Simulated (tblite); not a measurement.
# Molecular dynamics, with input and output: C₅H₄FN

- system: C₅H₄FN (3-fluoropyridine)
- method: GFN2-xTB Langevin dynamics, gas phase (tblite 0.8.0)

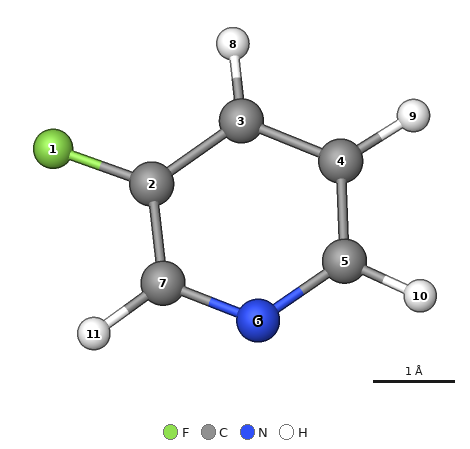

Figure 1. The input geometry (ball-and-stick view, seen at an oblique angle; atoms are numbered from 1 in the order of the input).

Results in brief:

```tsv
quantity	value
outcome	finished
mean temperature over the second half	377 K
trajectory	25 frames kept, 12600 fs
hardware	1 CPU thread, shared host
wall time	28 s
peak memory	0.47 GiB
```

Input file:
```
{"job": {"dt": 1.5, "steps": 8000, "equilibration": 400, "friction": 0.005, "h_mass": 4.0, "temperature": 400, "xc": "GFN2-xTB", "basis": "xTB", "kind": "md"}, "charge": 0, "multiplicity": 1}
F     -2.304631     1.160022    -0.012294
C     -1.138330     0.488052    -0.011131
C      0.057930     1.185027    -0.006582
C      1.226880     0.441782    -0.005227
C      1.132391    -0.942852    -0.007657
N     -0.017592    -1.594430    -0.012595
C     -1.138956    -0.898890    -0.014916
H      0.061793     2.264157    -0.005207
H      2.188826     0.929588    -0.002267
H      2.017489    -1.564003    -0.005812
H     -2.064102    -1.457771    -0.020168
```

The first line tells a small driver script what to run in tblite; the rest is the geometry in Å.

Launched with:
```bash
OMP_NUM_THREADS=1 python <driver script> task.json out
```

Output:
```
t/fs     T/K   E - E0/eV
     0.0    231.0    -0.0000
   525.0    378.6     0.4775
  1050.0    294.8     0.2474
  1575.0    320.5     0.5888
  2100.0    525.8     0.4811
  2625.0    420.2     0.6764
  3150.0    403.5     0.4791
  3675.0    339.9     0.4699
  4200.0    425.4     0.3090
  4725.0    376.6     0.4973
  5250.0    380.4     0.4983
  5775.0    331.1     0.3268
  6300.0    257.9     0.5180
  6825.0    419.5     0.4237
  7350.0    263.0     0.7366
  7875.0    327.9     0.5223
  8400.0    239.5     0.6671
  8925.0    313.4     0.5346
  9450.0    374.9     0.4630
  9975.0    395.2     0.5393
 10500.0    436.2     0.6638
 11025.0    564.2     0.5649
 11550.0    507.6     0.3865
 12075.0    562.4     0.5162
 12600.0    242.7     0.4016
```

Trajectory as extended XYZ (Å, eV, eV/Å), 19 of the 25 frames kept, from step=0 to step=8400:
```
11
Properties=species:S:1:pos:R:3:forces:R:3 step=0 time_fs=0.0 energy=-554.53284 temperature=231.0
F    -2.3046    1.1600   -0.0123    0.0000   0.0010  -0.0010
C    -1.1383    0.4881   -0.0111    0.0000   0.0000  -0.0010
C     0.0579    1.1850   -0.0066    0.0010   0.0000  -0.0030
C     1.2269    0.4418   -0.0052    0.0010   0.0000   0.0010
C     1.1324   -0.9429   -0.0077   -0.0010   0.0000   0.0000
N    -0.0176   -1.5944   -0.0126    0.0000  -0.0020  -0.0020
C    -1.1390   -0.8989   -0.0149    0.0000  -0.0010   0.0010
H     0.0618    2.2642   -0.0052   -0.0010   0.0020   0.0020
H     2.1888    0.9296   -0.0023    0.0020   0.0010   0.0010
H     2.0175   -1.5640   -0.0058   -0.0010   0.0020   0.0000
H    -2.0641   -1.4578   -0.0202   -0.0010  -0.0010   0.0020
11
Properties=species:S:1:pos:R:3:forces:R:3 step=350 time_fs=525.0 energy=-554.05535 temperature=378.6
F    -2.5611    0.3435   -0.2175    0.5840   0.4030  -0.0440
C    -1.1937    0.2772   -0.1608   -1.6040  -1.2640  -1.1550
C    -0.4421    1.2729    0.3776   -0.2940   1.3660   0.0760
C     0.9105    1.0191    0.5599   -1.1100  -1.4430   0.3870
C     1.2846   -0.3340    0.3491    1.5460   1.6570  -0.5460
N     0.6360   -1.1522   -0.4415   -0.2620   0.0770   0.3620
C    -0.6101   -0.8357   -0.7486    0.8830   0.3450   1.2820
H    -0.9883    2.2250    0.5469    0.8210  -0.6020   0.2250
H     1.4822    1.7815    1.0212    0.7660   0.1540   0.1760
H     2.2964   -0.6605    0.5854   -0.1870   0.0920   0.1760
H    -1.0794   -1.5694   -1.3127   -1.1430  -0.7840  -0.9390
11
Properties=species:S:1:pos:R:3:forces:R:3 step=1050 time_fs=1575.0 energy=-553.94399 temperature=320.5
F    -1.4275    1.6518    0.4233    0.8160  -0.8680  -0.1130
C    -0.2738    0.8787    0.5048   -1.7780   1.0350   0.5740
C     0.6301    1.2403    1.4843    0.3850  -0.2950  -1.9790
C     1.8123    0.5339    1.4617    0.6530  -0.0710   0.6820
C     2.0245   -0.4740    0.5286   -1.5800   1.8920   1.3570
N     1.1220   -0.7204   -0.3639    0.1950  -2.3460  -1.5000
C    -0.0426   -0.1827   -0.3394   -2.1760   1.2010  -1.1740
H     0.5818    2.2240    1.8365   -0.3230   0.8210   1.2480
H     2.5433    0.8434    2.1794    0.5450  -0.1880   0.1780
H     2.8161   -1.1077    0.4988    2.4360  -1.2250  -0.0080
H    -0.7954   -0.4256   -1.1331    0.8280   0.0430   0.7360
11
Properties=species:S:1:pos:R:3:forces:R:3 step=1400 time_fs=2100.0 energy=-554.05176 temperature=525.8
F    -1.8067    0.5788    2.1857    0.0910  -0.4350  -0.3420
C    -0.9153   -0.2093    1.5549    1.1910  -1.6210  -1.1330
C     0.4391    0.1287    1.5678    0.6510  -1.5650  -0.8260
C     1.3694   -0.7937    0.9045   -0.5720   3.1630   1.6240
C     0.8299   -1.8068    0.2144    0.9960  -2.1540  -0.8130
N    -0.3993   -2.2357    0.2530   -2.2630   1.5340   0.7920
C    -1.2610   -1.4472    0.8874    0.1890   0.6590   0.8470
H     0.7356    1.0238    2.0938    0.2710  -0.1400  -0.0620
H     2.4609   -0.6712    0.9032   -0.7440   0.3290   0.1480
H     1.4178   -2.5350   -0.3204    0.7240   0.1070  -0.2180
H    -2.2438   -1.8597    0.9785   -0.5340   0.1230  -0.0170
11
Properties=species:S:1:pos:R:3:forces:R:3 step=1750 time_fs=2625.0 energy=-553.85643 temperature=420.2
F    -2.3823    0.1311    1.6365   -1.3650   1.0430   0.3100
C    -1.3944   -0.5391    1.1139    2.2120  -0.0950  -1.9370
C    -0.6261    0.0194    0.0185   -0.7470  -0.9670   2.7300
C     0.5697   -0.6415   -0.3130   -4.0330  -0.4420   2.3840
C     0.8095   -1.8532    0.2554   -1.5890  -1.1040   2.0540
N     0.0012   -2.3797    1.2360    2.2740  -0.6940  -1.1310
C    -1.0455   -1.7578    1.6935    0.8530   1.3950  -1.5090
H    -0.9526    1.0150   -0.2202    0.3020   0.0530  -0.6520
H     1.1941   -0.3314   -1.0001    2.7830   1.8840  -3.2380
H     1.7047   -2.3818   -0.0184   -0.0670  -0.4300   0.2420
H    -1.5162   -2.1046    2.5631   -0.6220  -0.6440   0.7490
11
Properties=species:S:1:pos:R:3:forces:R:3 step=2450 time_fs=3675.0 energy=-554.06297 temperature=339.9
F    -2.0629   -0.9131    1.9845    0.1070   0.0150   0.0350
C    -1.7806   -2.1963    1.6524   -0.0390   1.3320   1.4920
C    -1.7232   -2.5194    0.3434    0.1820  -1.7180  -1.3100
C    -1.6179   -3.8789    0.0380    0.4920   0.5560   0.0500
C    -1.4814   -4.7649    1.1002    1.0340  -0.1220   0.1020
N    -1.2768   -4.4071    2.3604   -0.7600   1.3420  -0.6900
C    -1.4458   -3.0743    2.6318   -0.6030  -3.1270   1.0100
H    -1.7258   -1.7191   -0.3344   -0.2480   0.5780  -1.1180
H    -1.4493   -4.3094   -0.9446   -0.4720   0.5370  -0.0040
H    -1.3283   -5.7984    0.8045   -0.1590  -0.0830   0.5810
H    -1.5631   -2.9539    3.7018    0.4660   0.6910  -0.1480
11
Properties=species:S:1:pos:R:3:forces:R:3 step=2800 time_fs=4200.0 energy=-554.22379 temperature=425.4
F     0.3724   -2.4601    2.6318   -0.3530  -0.2960  -0.0290
C     0.0616   -3.0454    1.4344    0.3550   2.0500   1.3860
C    -0.2706   -2.1861    0.4119   -0.2820  -0.6510  -0.6150
C    -0.4107   -2.8610   -0.8127   -0.6350   3.2570  -0.6250
C    -0.1928   -4.1751   -0.9134   -0.0960  -2.2410  -0.5500
N     0.0978   -4.9323    0.1392   -0.3660  -1.6510  -1.1780
C     0.1808   -4.4052    1.3153    0.1610   0.9250  -0.4110
H    -0.4836   -1.1260    0.5818    0.3430  -0.5770  -0.2040
H    -0.6705   -2.2987   -1.7239    0.0490  -0.1640   0.5530
H    -0.3806   -4.6925   -1.8827    0.5070   0.2520   0.8950
H     0.3611   -4.9787    2.1731    0.3180  -0.9040   0.7770
11
Properties=species:S:1:pos:R:3:forces:R:3 step=3150 time_fs=4725.0 energy=-554.03556 temperature=376.6
F     1.6379   -3.9522    2.1444    0.4520   0.2280  -0.0280
C     0.6885   -3.7694    1.2374   -2.3460  -1.1270  -1.7340
C     0.0037   -2.5725    1.0399    2.2980   0.9090   0.8030
C    -1.1176   -2.5301    0.2215   -0.0040   0.3570   0.2730
C    -1.6546   -3.6695   -0.3234    3.0040  -1.9930   1.3960
N    -0.9689   -4.8591   -0.1826    0.0170   1.3250  -0.0700
C     0.1776   -4.8932    0.4898   -1.0670   1.7490   0.8990
H     0.5798   -1.6829    1.4908   -1.5700  -0.9710  -0.6430
H    -1.6466   -1.6178    0.0528   -0.0130   0.5630   0.0540
H    -2.5648   -3.6832   -0.8239   -1.1150  -0.2070  -0.7630
H     0.6413   -5.8315    0.6284    0.3450  -0.8330  -0.1870
11
Properties=species:S:1:pos:R:3:forces:R:3 step=3850 time_fs=5775.0 energy=-554.20607 temperature=331.1
F     2.7056   -3.6818   -0.0380    0.6120  -0.3240  -0.7820
C     1.7184   -3.2271    0.7114   -0.2990   0.2690   0.8100
C     0.4016   -3.3038    0.3358   -0.2750   0.9210   0.9010
C    -0.5207   -2.8204    1.2944    0.0460  -0.9420  -2.3660
C    -0.1266   -2.4249    2.5166    2.5860   1.0070   1.0920
N     1.1953   -2.2642    2.8846   -1.0920  -1.2340  -2.2560
C     2.0640   -2.6690    1.9387    0.2160   0.0540   2.1810
H     0.0841   -3.5948   -0.6377   -0.0610  -0.3140  -0.3500
H    -1.5363   -2.7834    0.9428   -0.3420  -0.0690   0.4120
H    -0.8405   -2.1075    3.2202   -0.5670   0.3300   0.8750
H     3.1242   -2.6939    2.2816   -0.8250   0.3020  -0.5190
11
Properties=species:S:1:pos:R:3:forces:R:3 step=4200 time_fs=6300.0 energy=-554.01484 temperature=257.9
F     2.8960   -4.7060    1.3841    0.7260   0.2480   0.4750
C     1.8001   -3.9445    1.3109   -0.0490   1.8040   0.7680
C     0.7387   -4.5618    0.6940   -0.2320   0.7550  -0.5320
C    -0.3462   -3.7662    0.3836   -0.6770  -0.5960  -0.5270
C    -0.4173   -2.5145    0.9429    0.5400   0.5770   1.6840
N     0.4784   -1.9805    1.7891    2.5070  -1.4140  -1.2670
C     1.7201   -2.6049    1.8417   -4.1760  -2.3520  -1.6340
H     0.8514   -5.5742    0.3915   -0.0740  -0.5310  -0.2380
H    -1.1636   -4.1138   -0.2648    0.4540   0.0660   0.4660
H    -1.3247   -1.9576    0.8975   -0.4230   0.4230  -0.2430
H     2.4964   -2.2004    2.3713    1.4040   1.0210   1.0490
11
Properties=species:S:1:pos:R:3:forces:R:3 step=4550 time_fs=6825.0 energy=-554.10917 temperature=419.5
F     2.8503   -4.0554    1.9097   -0.4230   0.1390   0.1800
C     1.6114   -3.7301    1.4497    1.1610  -0.3250  -1.6610
C     0.9234   -4.6767    0.7087   -1.6870   1.3110   0.3500
C    -0.3228   -4.2423    0.2286    0.2530   0.2950   0.6360
C    -0.7147   -2.8937    0.3741    0.4770  -2.0040  -0.2340
N     0.0649   -2.0168    0.9433    0.2640   1.2590  -0.3830
C     1.2597   -2.3908    1.3508   -1.0930  -1.7240   0.8190
H     1.2483   -5.6668    0.6029    0.3320  -1.0510  -0.0140
H    -1.0513   -4.9409   -0.1279    0.0600  -0.2500  -0.5300
H    -1.6672   -2.6419   -0.0502   -0.1760   0.5670   0.2210
H     1.8901   -1.7753    1.8908    0.8310   1.7850   0.6160
11
Properties=species:S:1:pos:R:3:forces:R:3 step=5250 time_fs=7875.0 energy=-554.01051 temperature=327.9
F     3.5442   -4.2167    2.6789    0.7090  -0.2810   0.3320
C     2.2728   -4.4687    2.3334    0.9340   0.4870  -0.5140
C     2.0830   -5.0967    1.1044   -1.4280  -0.2520   0.6100
C     0.7300   -5.1693    0.6802    1.7340   0.9880   0.9500
C    -0.2136   -4.4753    1.4593   -0.1310   0.2660  -1.5080
N     0.0350   -3.9095    2.6078    0.5870   0.4470   0.5810
C     1.3050   -3.8723    3.0762   -2.7270  -1.0130  -1.1090
H     3.0245   -5.4950    0.7338   -0.6990  -0.1090  -0.7020
H     0.4313   -5.5136   -0.2721   -0.0070  -0.5830  -0.6300
H    -1.1670   -4.2105    0.9384    0.5020  -0.5940   0.9800
H     1.3729   -3.4785    4.0409    0.5260   0.6440   1.0100
11
Properties=species:S:1:pos:R:3:forces:R:3 step=5600 time_fs=8400.0 energy=-553.86578 temperature=239.5
F     4.0053   -4.2269    2.6703   -0.5660   0.1550  -0.0880
C     2.6985   -4.0810    2.2840    3.1420   0.1110  -3.3720
C     2.4317   -3.9873    0.9040   -0.7400   0.3150  -0.4700
C     1.0264   -3.8833    0.6167    2.3180  -0.1440  -2.7640
C     0.1019   -3.9218    1.5862    1.9020  -0.1780   2.8710
N     0.4844   -3.8915    2.8892   -2.3580   0.5240  -1.2080
C     1.7412   -3.8627    3.1817   -1.2230  -0.0820   1.4170
H     3.2480   -3.8827    0.0885   -1.5180  -0.4770   1.6110
H     0.6279   -3.8064   -0.4314    0.8670  -0.0170   0.9310
H    -0.8927   -3.9027    1.3496   -2.2420  -0.0410  -0.1080
H     1.9447   -3.6313    4.1885    0.4170  -0.1660   1.1810
11
Properties=species:S:1:pos:R:3:forces:R:3 step=5950 time_fs=8925.0 energy=-553.99824 temperature=313.4
F     3.8472   -6.0529    2.8347   -0.4640   0.4310  -0.9920
C     3.0238   -5.4759    1.8710    2.1550  -1.8270   1.8310
C     3.2962   -5.5734    0.5512    0.2970   1.0440  -2.0140
C     2.4712   -4.8945   -0.3616    1.8600  -1.2340   0.0760
C     1.3582   -4.3075    0.1134   -0.9000   0.6660   0.2380
N     1.0725   -4.2934    1.3837    0.2490  -0.1600   1.5770
C     1.9251   -4.8532    2.2689   -4.7700   2.4430   1.7770
H     4.2239   -5.9088    0.1660    0.6200  -0.7250   0.0170
H     2.7741   -4.8337   -1.3818   -0.0040  -0.1040  -0.4830
H     0.6902   -3.7506   -0.4974   -0.5090   0.2250  -0.5110
H     1.4692   -4.6527    3.3201    1.4660  -0.7590  -1.5170
11
Properties=species:S:1:pos:R:3:forces:R:3 step=6650 time_fs=9975.0 energy=-553.99350 temperature=395.2
F     3.4252   -6.3690    2.4971    0.2550   0.2260  -0.0180
C     3.7282   -6.0847    1.2183   -0.8850   0.5900  -0.8850
C     4.9240   -6.4890    0.6270   -0.1530  -1.2090   0.6340
C     5.0166   -6.3117   -0.7382   -1.0820   1.2300  -0.8020
C     3.9469   -5.6468   -1.4675    2.3350  -1.2370   1.7100
N     2.8619   -5.2028   -0.8460    1.1520   0.1500  -2.0600
C     2.7532   -5.3774    0.4260    1.0260  -0.3940   1.9200
H     5.7379   -7.0895    1.1457   -1.2610   1.0300  -0.3520
H     5.9578   -6.6140   -1.1779   -0.3060   0.1390  -0.4520
H     4.2165   -5.4439   -2.4863   -0.8140   0.0860  -0.3290
H     1.9578   -4.7642    0.8215   -0.2670  -0.6110   0.6340
11
Properties=species:S:1:pos:R:3:forces:R:3 step=7000 time_fs=10500.0 energy=-553.86899 temperature=436.2
F     3.6503   -6.4228    1.7457   -0.6550  -0.3360   0.8320
C     4.0514   -6.3808    0.4866   -0.9480   2.9840  -0.9980
C     5.3265   -6.6966    0.1940    1.5010  -0.7380  -1.3480
C     5.7703   -6.4889   -1.1423    1.3570  -0.8880  -0.7580
C     5.0415   -5.7470   -2.0354   -1.7590   0.0650   0.9090
N     3.7932   -5.3580   -1.6436    1.1350   1.2620  -1.9590
C     3.3276   -5.5239   -0.4718    1.4300  -2.8990   1.5290
H     6.0054   -7.1318    0.9309   -0.3590  -0.0750  -0.3270
H     6.6880   -6.9944   -1.5621   -0.6770   0.8120   1.0040
H     5.2834   -5.3878   -3.0412    0.1960  -0.5820   0.5630
H     2.3490   -5.1941   -0.3241   -1.2210   0.3950   0.5540
11
Properties=species:S:1:pos:R:3:forces:R:3 step=7350 time_fs=11025.0 energy=-553.96790 temperature=564.2
F     4.1530   -6.0949    1.1678   -0.4340   0.0950   0.0830
C     4.7075   -6.1559   -0.0369    3.2860  -0.6030  -0.8750
C     6.1428   -6.2187   -0.1322   -0.9230   0.4940  -1.5290
C     6.6654   -6.3168   -1.4994   -2.3530   0.6250   3.7480
C     5.7927   -6.3460   -2.5535    0.5620  -0.7390  -1.2410
N     4.4752   -6.3162   -2.4616    0.7150  -0.1140   0.7250
C     4.0219   -6.2428   -1.2319   -3.5780   0.5080   0.0260
H     6.7550   -6.0721    0.7931   -0.4980  -0.3500  -1.2150
H     7.6780   -6.1900   -1.6091    2.0070  -0.1600  -0.3800
H     6.2153   -6.5357   -3.5536   -0.3400   0.4150   0.3500
H     2.8724   -6.1672   -1.2275    1.5560  -0.1700   0.3090
11
Properties=species:S:1:pos:R:3:forces:R:3 step=8050 time_fs=12075.0 energy=-554.01666 temperature=562.4
F     3.6060   -5.6058    1.9354    0.8960  -0.5500  -1.2140
C     4.0052   -6.2163    0.7551    0.2400   0.3230  -0.7680
C     5.3011   -6.1264    0.1938   -1.2850   0.0110   2.2370
C     5.6474   -6.8825   -0.8808   -1.3620  -0.4230  -1.4490
C     4.5383   -7.4621   -1.5488   -0.7800   0.1820   0.6540
N     3.2228   -7.3553   -1.2033    2.1880  -0.0490   0.8280
C     3.0025   -6.8029   -0.0144    1.0430   0.5530  -0.1270
H     5.9901   -5.5802    0.7634    1.0740   0.7020   0.5240
H     6.6690   -6.8905   -1.2835   -0.7290  -0.1450   0.2150
H     4.6919   -8.0907   -2.3911    0.1110  -0.1960  -0.7110
H     2.0577   -6.6509    0.4226   -1.3970  -0.4050  -0.1890
11
Properties=species:S:1:pos:R:3:forces:R:3 step=8400 time_fs=12600.0 energy=-554.13124 temperature=242.7
F     4.3093   -3.7902    0.5672   -0.5130  -1.0450  -0.0880
C     3.8845   -5.0626    0.2263    1.0180   1.1990   0.1470
C     4.8165   -6.0097   -0.1115    0.0340  -0.3800  -0.4420
C     4.2929   -7.2379   -0.5183    1.1850  -0.4040  -0.3530
C     2.9465   -7.3263   -0.8029   -0.5560  -1.7920   0.1640
N     2.0407   -6.4485   -0.3505    0.9890  -1.2540  -0.8100
C     2.5476   -5.3891    0.2052   -1.1080   1.0510   0.9490
H     5.8770   -5.8121   -0.1627   -0.0680   0.0130   0.3690
H     4.9974   -8.0957   -0.6483   -0.8180   0.8300  -0.1810
H     2.6250   -8.3031   -1.2739   -0.1510   1.3770   0.5190
H     1.8263   -4.7892    0.7476   -0.0100   0.4040  -0.2740
```

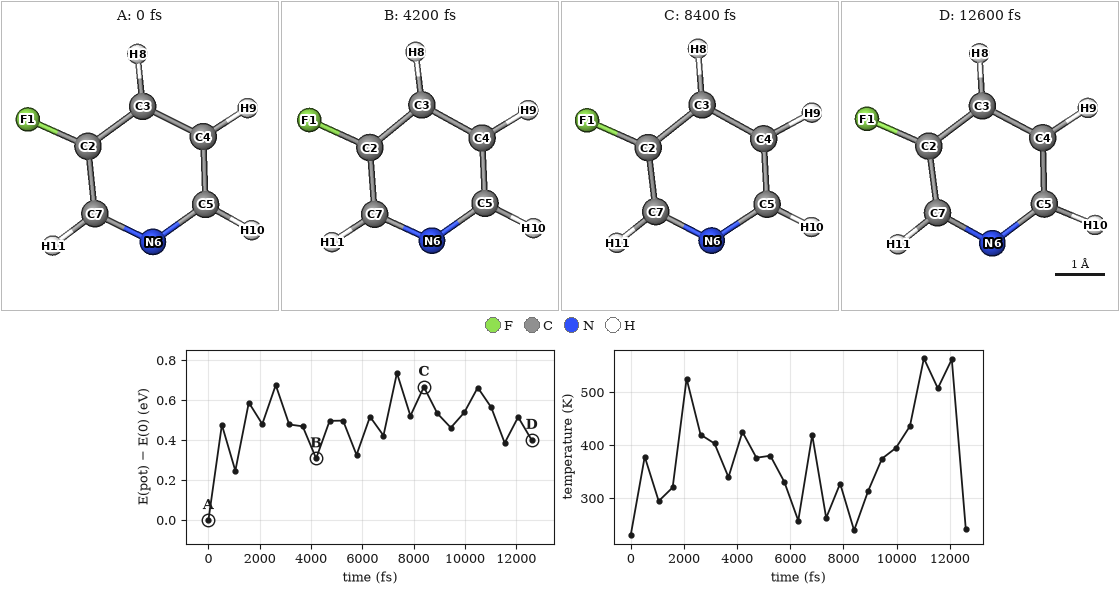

Figure 2. Frames of the molecular dynamics (ball-and-stick, seen on its broad side) above the curves, on which the letters mark them. The trajectory kept here has 25 frames over 12600 fs. The temperature starts at 231 K, ranges from 231 to 564 K and averages 377 K over the second half. The potential energy ends 0.402 eV above its first value. After an unweighted best fit of the last frame on the first, the root-mean-square displacement is 0.18 Å, and H11 has moved furthest (0.32 Å).

Hardware: one thread of AMD EPYC 9B14. The machine was shared with other jobs.
